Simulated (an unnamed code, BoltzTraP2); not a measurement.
# NaTlI2 (invented, CuAu-ordered zincblende type): band edges against volume, part 2 of 4

Aim: follow the gap, extrema and masses of NaTlI2 (invented, CuAu-ordered zincblende type) with volume. The cell was relaxed beforehand at this level; its volume lies 28.4 % over that of the starting entry.

unnamed code; DFT PBEsol, scalar-relativistic, plane waves, PAW.

So far, gap on the ground-state mesh (eV): step 2 (tighter thresholds) 2.62; step 3 (curvature at the band edges) 2.62.

### 4. Another volume, V/V0 1.06

Only what the input leaves free is relaxed, among it some of the cell's degrees of freedom.

The next volume of the series.

The cell differs from the one that the last finished run ended in (a 5.215 → 5.318 Å, b 5.215 → 5.318 Å, c 7.449 → 7.595 Å).

The input, input.yaml:

```yaml
crystal:
  lattice:
    - [5.3175082711, 0.0, 0.0]
    - [0.0, 5.3175082711, 0.0]
    - [0.0, 0.0, 7.5949049078]
  atoms:
    - { symbol: Na, position: [0.0, 0.0, 0.0] }
    - { symbol: Tl, position: [0.5, 0.5, 0.5] }
    - { symbol: I, position: [0.0, 0.5, 0.2192142035] }
    - { symbol: I, position: [0.5, 0.0, 0.7807857965] }
kpoints:
  mp_grid: { grid: [6, 6, 4] }
hamiltonian:
  xc: pbesol
scf:
  occupations: { method: gaussian, width: 0.02 }
output:
  forces: true
  stress: true
  eigenvalues: true
relax:
  adjacent_minimum: "off"
  f_tol: 0.001
  max_steps: 60
  cell: { stress_tol: 0.02, fix: [volume] }
```

Run with:

```bash
$ dft run input.yaml --threads 4 --pin off --max-ram 8192MiB --backend cpu --events-out ev --progress --plain --runs-dir out
```

Numbers of over 12 decimals in the logs are rounded to 6 here.

The log of the run:

```text
[...]
Crystal: 4 atoms, lattice volume = 214.753 Å³
Basis set: ecut = 420 eV, 4193 PW (Γ), exchange–correlation on 72×72×108 points (8 copies of the dense FFT grid, shifted against one another)
Bands: 34, of which v1, the nominal top of the filled ones, is band 28 counted from 1 (27 counted from 0)
Symmetry: 8 space group operations
[...]
k-points: 30 of 144 (time reversal used)
[...]
--- Relaxed structure (3 steps of the walk, 3 accepted, 1 SCFs on fresh bases) ---
[...]
cell:  # Å, volume = 214.7527 Å³
    - [5.319835, 0.0, 0]
    - [0.0, 5.319835, 0.0]
    - [0, 0.0, 7.588264]
  atoms:
    - { symbol: Na, position: [0, 0.0, 1.1420310701949924e-19] }
    - { symbol: Tl, position: [0.500000, 0.500000, 0.500000] }
    - { symbol: I, position: [0, 0.500000, 0.222108] }
    - { symbol: I, position: [0.500000, 0.0, 0.777892] }
[key lines of the parts left out:]
SCF converged after 7 iterations
Free energy (F): -27639.314831 eV
Fermi energy:    2.792565 eV
P = ⅓ Tr σ = -0.5480 GPa (-5.480 kbar)
```

The job ended after 19 s (4 threads of Arm Neoverse V1, shared host; peak memory 0.6 GiB).

The steps of the relaxation:

```
step  energy less that of the first step (eV)  largest force component (eV/Å)  pressure (GPa)  volume (Å³)
   1                                   0.0000                          0.0412           -0.57       214.75
   2                                  -0.0007                          0.0180           -0.56       214.75
   3                                  -0.0009                          0.0002           -0.55       214.75
  4*                                  -0.0009                          0.0002           -0.55       214.75
```

Relaxation steps marked * repeat the geometry before them on a plane-wave basis chosen anew for their cell, so energy and pressure can jump there.

The run keeps the 8 symmetry operations that it works with, so distortions that break them were not tested.

```
conventional cell, symmetrised  before  after  change
                         a (Å)   5.318  5.320  +0.0 %
                         b (Å)   5.318  5.320  +0.0 %
                         c (Å)   7.595  7.588  -0.1 %
              volume (Å³/atom)   53.69  53.69  -0.0 %
```

The atoms that moved most (Å, as changes of fractional coordinates times the final cell):

```
atom     dx     dy      dz  length
  I4  0.000  0.000  -0.022   0.022
  I3  0.000  0.000   0.022   0.022
```

Final coordinates:

```cif
data_structure
_symmetry_space_group_name_H-M 'P 1'
_symmetry_Int_Tables_number 1
_cell_length_a 5.3198
_cell_length_b 5.3198
_cell_length_c 7.5883
_cell_angle_alpha 90.000
_cell_angle_beta 90.000
_cell_angle_gamma 90.000
_cell_volume 214.75
loop_
_atom_site_label
_atom_site_type_symbol
_atom_site_fract_x
_atom_site_fract_y
_atom_site_fract_z
_atom_site_occupancy
Na1 Na 0.00000 0.00000 0.00000 1
Tl2 Tl 0.50000 0.50000 0.50000 1
I3 I 0.00000 0.50000 0.22211 1
I4 I 0.50000 0.00000 0.77789 1
```

The relaxation ends with a largest force component of 2.1e-4 eV/Å.

### 5. Band mesh and path, band mesh 8×8×6, V/V0 1.06

A mesh of 8×8×6 points at fixed density shows where the extrema lie and feeds the interpolation.

The input, input.yaml:

```yaml
crystal:
  lattice:
    - [5.3198345372, 0.0, 0.0]
    - [0.0, 5.3198345372, 0.0]
    - [0.0, 0.0, 7.5882641348]
  atoms:
    - { symbol: Na, position: [0.0, 0.0, 0.0] }
    - { symbol: Tl, position: [0.5, 0.5, 0.5] }
    - { symbol: I, position: [0.0, 0.5, 0.2221077285] }
    - { symbol: I, position: [0.5, 0.0, 0.7778922715] }
kpoints:
  mp_grid: { grid: [6, 6, 4] }
  band_path:
    path:
      - [[0.0, 0.0, 0.0], [0.0, 0.5, 0.0], [0.5, 0.5, 0.0], [0.0, 0.0, 0.0], [0.0, 0.0, 0.5], [0.0, 0.5, 0.5], [0.5, 0.5, 0.5], [0.0, 0.0, 0.5]]
      - [[0.0, 0.5, 0.0], [0.0, 0.5, 0.5]]
      - [[0.5, 0.5, 0.0], [0.5, 0.5, 0.5]]
    npoints: 8
hamiltonian:
  xc: pbesol
scf:
  occupations: { method: gaussian, width: 0.01 }
  n_extra_bands: 10
output:
  eigenvalues: true
  boltztrap: { nscf_kmesh: [8, 8, 6] }
checkpoint:
  read: start.run
  write: ck
  compress: false
  write_wavefunctions: false
  write_every: 100000
```

The log of the run:

```text
[...]
Crystal: 4 atoms, lattice volume = 214.753 Å³
Basis set: ecut = 420 eV, 4193 PW (Γ)
Bands: 38, of which v1, the nominal top of the filled ones, is band 28 counted from 1 (27 counted from 0)
Symmetry: 8 space group operations
[...]
k-points: 30 of 144 (time reversal used)
[...]
SCF iter   3: F=-27639.314857 eV  HF=-27639.314857 eV  |F-HF|=1.35e-9  |Δ(HF+E_count)|=  5.38e-10  Δρ=3.71e-7  dr2=2.43e-10  ethr=1.04e-12  ⟨swp⟩=1.0  Hψ=3109  notcnv=0
SCF 1 converged in 3 iterations: F = -27639.314857 eV  dr2 = 2.43e-10
[...]
SCF converged after 3 iterations
Free energy (F): -27639.314857 eV
[...]
Internal energy: -27639.314857 eV  (E = F + TS)
E sigma→0 (E₀):  -27639.314857 eV
Fermi energy:    2.792603 eV
[...]
--- Band table (eV; the first three rows and the last of 30) ---
  k-point 0: bands = [... 24 lower, 0.3504, 0.4430, 0.4430, 0.4743, 4.5098, 5.1517, 5.5854, 5.5854, ... 6 higher]
  k-point 1: bands = [... 24 lower, 0.0465, 0.3692, 0.3692, 0.8690, 4.3073, 5.4854, 5.6441, 5.6441, ... 6 higher]
  k-point 2: bands = [... 24 lower, 0.1889, 0.2137, 0.2137, 1.0876, 4.1368, 5.7057, 5.7057, 6.1214, ... 6 higher]
  k-point 29: bands = [... 24 lower, -0.0886, -0.0886, -0.0108, 1.4484, 5.0725, 5.0725, 6.4389, 6.9566, ... 6 higher]
```

It took 20 s on 4 threads; peak memory 0.66 GiB; 78 s of CPU time.

Numbers from this step:

| Quantity | Value |
| --- | --- |
| free energy | -27639.3149 eV |

Electronic bands along the path, in eV, zero at the Fermi level of the run; v1 is the highest filled band, c1 the lowest empty one:

```
    point     v4     v3     v2     v1    c1    c2    c3    c4
        Γ  -2.44  -2.35  -2.35  -2.32  1.72  2.36  2.79  2.79
        X  -2.90  -2.55  -2.51  -1.56  2.14  2.48  2.87  3.59
        M  -2.83  -2.83  -2.68  -1.75  1.67  1.67  3.86  3.87
        Γ  -2.44  -2.35  -2.35  -2.32  1.72  2.36  2.79  2.79
        Z  -2.60  -2.58  -2.58  -1.71  1.34  2.91  2.91  3.33
        R  -2.54  -2.52  -2.51  -2.08  1.92  2.69  2.80  3.74
        A  -2.88  -2.88  -2.80  -1.34  2.28  2.28  3.65  4.16
        Z  -2.60  -2.58  -2.58  -1.71  1.34  2.91  2.91  3.33
jump to X  -2.90  -2.55  -2.51  -1.56  2.14  2.48  2.87  3.59
        R  -2.54  -2.52  -2.51  -2.08  1.92  2.69  2.80  3.74
jump to M  -2.83  -2.83  -2.68  -1.75  1.67  1.67  3.86  3.87
        A  -2.88  -2.88  -2.80  -1.34  2.28  2.28  3.65  4.16
```

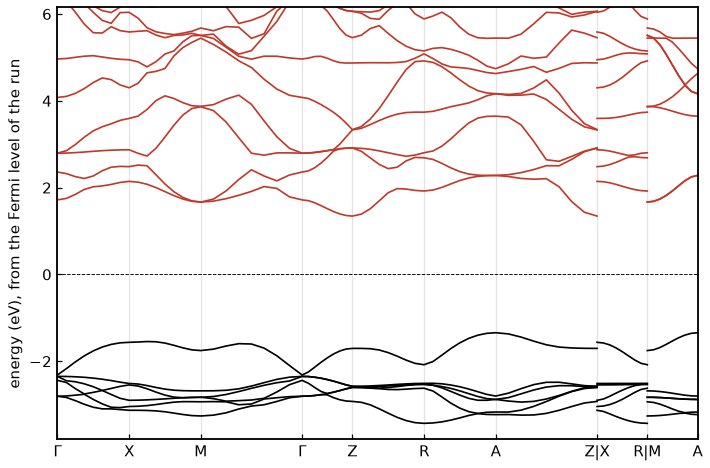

Electronic bands along the path; lines of filled and empty bands in two colours.

On this path the gap is indirect, 2.69 eV, with the valence top at A and the conduction bottom at Z. The least direct gap is 3.05 eV.

### 6. Effective masses, V/V0 1.06

input.yaml, the sections that differ from step 5:

```yaml
kpoints:
  mp_grid: { grid: [6, 6, 4] }
output:
  eigenvalues: true
  eigenstates:
    kpoints:
      - [0.0, 0.0, -0.5]
      - [0.006773424, 0.0, -0.5]
      - [0.0, 0.006773424, -0.5]
      - [0.0, 0.0, -0.490338322]
      - [0.004789534, 0.004789534, -0.5]
      - [0.004789534, -0.004789534, -0.5]
      - [0.004789534, 0.0, -0.493168162]
      - [0.004789534, 0.0, -0.506831838]
      [... 257 more points cut here ...]
# crystal, hamiltonian, scf, checkpoint: as in step 5
```

The log of the run:

```text
[...]
Crystal: 4 atoms, lattice volume = 214.753 Å³
Basis set: ecut = 420 eV, 4193 PW (Γ)
Bands: 38, of which v1, the nominal top of the filled ones, is band 28 counted from 1 (27 counted from 0)
Symmetry: 8 space group operations
[...]
k-points: 30 of 144 (time reversal used)
[...]
--- Band table (eV; the first three rows and the last of 30) ---
  k-point 0: bands = [... 24 lower, 0.3504, 0.4430, 0.4430, 0.4743, 4.5098, 5.1517, 5.5854, 5.5854, ... 6 higher]
  k-point 1: bands = [... 24 lower, 0.0465, 0.3692, 0.3692, 0.8690, 4.3073, 5.4854, 5.6441, 5.6441, ... 6 higher]
  k-point 2: bands = [... 24 lower, 0.1889, 0.2137, 0.2137, 1.0876, 4.1368, 5.7057, 5.7057, 6.1214, ... 6 higher]
  k-point 29: bands = [... 24 lower, -0.0886, -0.0886, -0.0108, 1.4484, 5.0725, 5.0725, 6.4389, 6.9566, ... 6 higher]
[key lines of the parts left out:]
SCF converged after 3 iterations
Free energy (F): -27639.314857 eV
Fermi energy:    2.792603 eV
```

Wall time 50 s (4 threads); peak memory 1.2 GiB.

At V/V0 = 1.06 the gap is 2.69 eV, from A to Z, against 2.62 eV (A to Z) at 1.

### 7. Another volume, V/V0 1.03

The next volume of the series.

The cell differs from the one that the last finished run ended in (a 5.320 → 5.267 Å, b 5.320 → 5.267 Å, c 7.588 → 7.523 Å).

The input, input.yaml:

```yaml
crystal:
  lattice:
    - [5.2668622579, 0.0, 0.0]
    - [0.0, 5.2668622579, 0.0]
    - [0.0, 0.0, 7.5225680848]
  atoms:
    - { symbol: Na, position: [0.0, 0.0, 0.0] }
    - { symbol: Tl, position: [0.5, 0.5, 0.5] }
    - { symbol: I, position: [0.0, 0.5, 0.2192142035] }
    - { symbol: I, position: [0.5, 0.0, 0.7807857965] }
kpoints:
  mp_grid: { grid: [6, 6, 4] }
hamiltonian:
  xc: pbesol
scf:
  occupations: { method: gaussian, width: 0.02 }
output:
  forces: true
  stress: true
  eigenvalues: true
relax:
  adjacent_minimum: "off"
  f_tol: 0.001
  max_steps: 60
  cell: { stress_tol: 0.02, fix: [volume] }
```

The log of the run:

```text
[...]
Crystal: 4 atoms, lattice volume = 208.675 Å³
Basis set: ecut = 420 eV, 4137 PW (Γ), exchange–correlation on 72×72×108 points (8 copies of the dense FFT grid, shifted against one another)
Bands: 34, of which v1, the nominal top of the filled ones, is band 28 counted from 1 (27 counted from 0)
Symmetry: 8 space group operations
[...]
k-points: 30 of 144 (time reversal used)
[...]
--- Relaxed structure (3 steps of the walk, 3 accepted, 1 SCFs on fresh bases) ---
[...]
cell:  # Å, volume = 208.6748 Å³
    - [5.268482, 0.0, 0]
    - [0.0, 5.268482, 0.0]
    - [0, 0.0, 7.517944]
  atoms:
    - { symbol: Na, position: [0, 0.0, 0] }
    - { symbol: Tl, position: [0.5, 0.5, 0.5] }
    - { symbol: I, position: [0, 0.5, 0.220662] }
    - { symbol: I, position: [0.5, 0.0, 0.779338] }
[key lines of the parts left out:]
SCF converged after 6 iterations
Free energy (F): -27639.330996 eV
Fermi energy:    3.015388 eV
P = ⅓ Tr σ = -0.2978 GPa (-2.978 kbar)
```

Elapsed: 19 s, on 4 threads; peak memory 0.6 GiB.

Relaxation path:

```
step  energy less that of the first step (eV)  largest force component (eV/Å)  pressure (GPa)  volume (Å³)
   1                                   0.0000                          0.0222           -0.31       208.67
   2                                  -0.0002                          0.0087           -0.30       208.67
   3                                  -0.0003                          0.0002           -0.30       208.67
  4*                                  -0.0003                          0.0002           -0.30       208.67
```

Relaxation steps marked * repeat the geometry before them on a plane-wave basis chosen anew for their cell, so energy and pressure can jump there.

Forces are held to the 8 operations that the run works with; a distortion that breaks them can't arise in this run.

```
conventional cell, symmetrised  before  after  change
                         a (Å)   5.267  5.268  +0.0 %
                         b (Å)   5.267  5.268  +0.0 %
                         c (Å)   7.523  7.518  -0.1 %
              volume (Å³/atom)   52.17  52.17  -0.0 %
```

The atoms that moved most (Å, as changes of fractional coordinates times the final cell):

```
atom     dx     dy      dz  length
  I4  0.000  0.000  -0.011   0.011
  I3  0.000  0.000   0.011   0.011
```

The relaxed structure:

```cif
data_structure
_symmetry_space_group_name_H-M 'P 1'
_symmetry_Int_Tables_number 1
_cell_length_a 5.2685
_cell_length_b 5.2685
_cell_length_c 7.5179
_cell_angle_alpha 90.000
_cell_angle_beta 90.000
_cell_angle_gamma 90.000
_cell_volume 208.67
loop_
_atom_site_label
_atom_site_type_symbol
_atom_site_fract_x
_atom_site_fract_y
_atom_site_fract_z
_atom_site_occupancy
Na1 Na 0.00000 0.00000 0.00000 1
Tl2 Tl 0.50000 0.50000 0.50000 1
I3 I 0.00000 0.50000 0.22066 1
I4 I 0.50000 0.00000 0.77934 1
```

### 8. Band mesh and path, band mesh 8×8×6, V/V0 1.03

The input, input.yaml:

```yaml
crystal:
  lattice:
    - [5.2684816553, 0.0, 0.0]
    - [0.0, 5.2684816553, 0.0]
    - [0.0, 0.0, 7.5179443029]
  atoms:
    - { symbol: Na, position: [0.0, 0.0, 0.0] }
    - { symbol: Tl, position: [0.5, 0.5, 0.5] }
    - { symbol: I, position: [0.0, 0.5, 0.2206622336] }
    - { symbol: I, position: [0.5, 0.0, 0.7793377664] }
kpoints:
  mp_grid: { grid: [6, 6, 4] }
  band_path:
    path:
      - [[0.0, 0.0, 0.0], [0.0, 0.5, 0.0], [0.5, 0.5, 0.0], [0.0, 0.0, 0.0], [0.0, 0.0, 0.5], [0.0, 0.5, 0.5], [0.5, 0.5, 0.5], [0.0, 0.0, 0.5]]
      - [[0.0, 0.5, 0.0], [0.0, 0.5, 0.5]]
      - [[0.5, 0.5, 0.0], [0.5, 0.5, 0.5]]
    npoints: 8
hamiltonian:
  xc: pbesol
scf:
  occupations: { method: gaussian, width: 0.01 }
  n_extra_bands: 10
output:
  eigenvalues: true
  boltztrap: { nscf_kmesh: [8, 8, 6] }
checkpoint:
  read: start.run
  write: ck
  compress: false
  write_wavefunctions: false
  write_every: 100000
```

The log of the run:

```text
[...]
Crystal: 4 atoms, lattice volume = 208.675 Å³
Basis set: ecut = 420 eV, 4137 PW (Γ)
Bands: 38, of which v1, the nominal top of the filled ones, is band 28 counted from 1 (27 counted from 0)
Symmetry: 8 space group operations
[...]
k-points: 30 of 144 (time reversal used)
[...]
--- Band table (eV; the first three rows and the last of 30) ---
  k-point 0: bands = [... 24 lower, 0.5207, 0.6246, 0.6246, 0.6688, 4.7170, 5.3914, 5.8181, 5.8181, ... 6 higher]
  k-point 1: bands = [... 24 lower, 0.2046, 0.5460, 0.5460, 1.0826, 4.5190, 5.7182, 5.8826, 5.8826, ... 6 higher]
  k-point 2: bands = [... 24 lower, 0.3585, 0.3776, 0.3776, 1.3169, 4.3443, 5.9506, 5.9506, 6.3317, ... 6 higher]
  k-point 29: bands = [... 24 lower, 0.0610, 0.0610, 0.1458, 1.6866, 5.2946, 5.2946, 6.6836, 7.1702, ... 6 higher]
[key lines of the parts left out:]
SCF converged after 3 iterations
Free energy (F): -27639.331020 eV
Fermi energy:    3.015423 eV
```

The job ended after 20 s (4 threads; peak memory 0.65 GiB).

The electronic bands at the labelled points (eV, zero at the Fermi level of the run; v1 is the highest filled band, c1 the lowest empty one):

```
    point     v4     v3     v2     v1    c1    c2    c3    c4
        Γ  -2.50  -2.39  -2.39  -2.35  1.70  2.38  2.80  2.80
        X  -2.97  -2.60  -2.57  -1.55  2.14  2.48  2.89  3.62
        M  -2.90  -2.90  -2.75  -1.78  1.63  1.63  3.85  3.94
        Γ  -2.50  -2.39  -2.39  -2.35  1.70  2.38  2.80  2.80
        Z  -2.66  -2.64  -2.64  -1.70  1.33  2.94  2.94  3.32
        R  -2.59  -2.58  -2.56  -2.11  1.91  2.69  2.83  3.77
        A  -2.95  -2.95  -2.87  -1.33  2.28  2.28  3.67  4.16
        Z  -2.66  -2.64  -2.64  -1.70  1.33  2.94  2.94  3.32
jump to X  -2.97  -2.60  -2.57  -1.55  2.14  2.48  2.89  3.62
        R  -2.59  -2.58  -2.56  -2.11  1.91  2.69  2.83  3.77
jump to M  -2.90  -2.90  -2.75  -1.78  1.63  1.63  3.85  3.94
        A  -2.95  -2.95  -2.87  -1.33  2.28  2.28  3.67  4.16
```

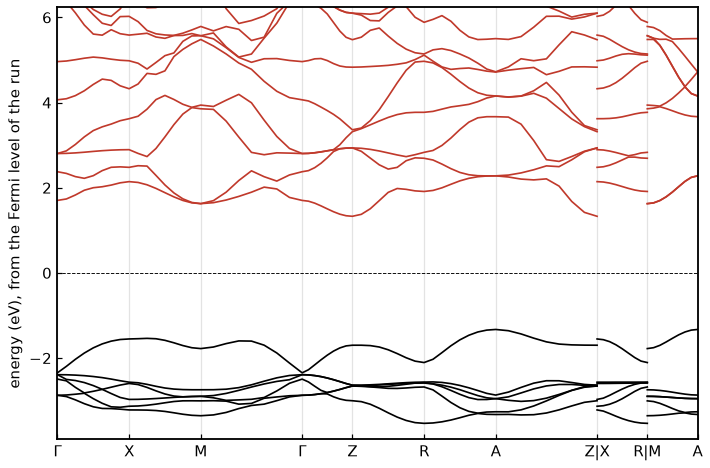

Electronic bands along the path; lines of filled and empty bands in two colours.

The path shows an indirect gap of 2.66 eV (valence top at A, conduction bottom at Z). The least direct gap is 3.03 eV.

### 9. Curvature at the band edges, V/V0 1.03

input.yaml, the sections that differ from step 8:

```yaml
kpoints:
  mp_grid: { grid: [6, 6, 4] }
output:
  eigenvalues: true
  eigenstates:
    kpoints:
      - [0.0, 0.0, -0.5]
      - [0.006708039, 0.0, -0.5]
      - [0.0, 0.006708039, -0.5]
      - [0.0, 0.0, -0.490427856]
      - [0.0047433, 0.0047433, -0.5]
      - [0.0047433, -0.0047433, -0.5]
      - [0.0047433, 0.0, -0.493231472]
      - [0.0047433, 0.0, -0.506768528]
      [... 257 more points cut here ...]
# crystal, hamiltonian, scf, checkpoint: as in step 8
```

The log of the run:

```text
[...]
Crystal: 4 atoms, lattice volume = 208.675 Å³
Basis set: ecut = 420 eV, 4137 PW (Γ)
Bands: 38, of which v1, the nominal top of the filled ones, is band 28 counted from 1 (27 counted from 0)
Symmetry: 8 space group operations
[...]
k-points: 30 of 144 (time reversal used)
[...]
--- Band table (eV; the first three rows and the last of 30) ---
  k-point 0: bands = [... 24 lower, 0.5207, 0.6246, 0.6246, 0.6688, 4.7170, 5.3914, 5.8181, 5.8181, ... 6 higher]
  k-point 1: bands = [... 24 lower, 0.2046, 0.5460, 0.5460, 1.0826, 4.5190, 5.7182, 5.8826, 5.8826, ... 6 higher]
  k-point 2: bands = [... 24 lower, 0.3585, 0.3776, 0.3776, 1.3169, 4.3443, 5.9506, 5.9506, 6.3317, ... 6 higher]
  k-point 29: bands = [... 24 lower, 0.0610, 0.0610, 0.1458, 1.6866, 5.2946, 5.2946, 6.6836, 7.1702, ... 6 higher]
[key lines of the parts left out:]
SCF converged after 3 iterations
Free energy (F): -27639.331020 eV
Fermi energy:    3.015423 eV
```

Wall time 49 s (4 threads); peak memory 1.2 GiB; 3.3 min of CPU time.

Principal masses from central differences at 0.008 and 0.03 1/Å; none where several bands meet, where no mass tensor could be fitted or where the gap at the point is too small for a parabola. Band extrema:

```
      band          point      k1    k2    k3  valleys in the zone  degeneracy  E - E_VBM (eV)  direct gap there (eV)  m1 (m_e)  m2 (m_e)  m3 (m_e)  DOS mass of one valley (m_e)  conductivity mass (m_e)  non-parabolicity (1/eV)
conduction              Z       0     0  -0.5                    1           1           2.658                  3.027     0.453     0.453     0.783                         0.544                    0.527                        -
conduction              M    -0.5  -0.5     0                    1           2           2.955                  3.404         -         -         -                             -                        -                        -
conduction              R       0  -0.5  -0.5                    2           1           3.241                  4.018     0.881      1.17      1.43                          1.14                     1.12                        -
   valence              A    -0.5  -0.5  -0.5                    1           1               0                  3.608     0.684      1.44      1.44                          1.12                     1.05                        -
   valence  (0.13,-0.5,0)  0.1327  -0.5     0                    4           1         -0.2087                  3.597     0.943      2.07      2.61                          1.72                     1.56                        -
```

At V/V0 = 1.03 the gap is 2.66 eV, from A to Z, against 2.69 eV (A to Z) at 1.06.

(Part 2 of 4 ends here.)

[Launcher and loader lines and one remark on files are left out of these logs.]

[Logs are printed without paths, hosts, clocks, repeated set-up lines and the standing remarks that a program may print on its own settings, such as how far it seeks lower states.]

[Hosts, paths, dates, database ids (printed as entryN), source tags and the programs' standing remarks are cut or masked in the printed files.]
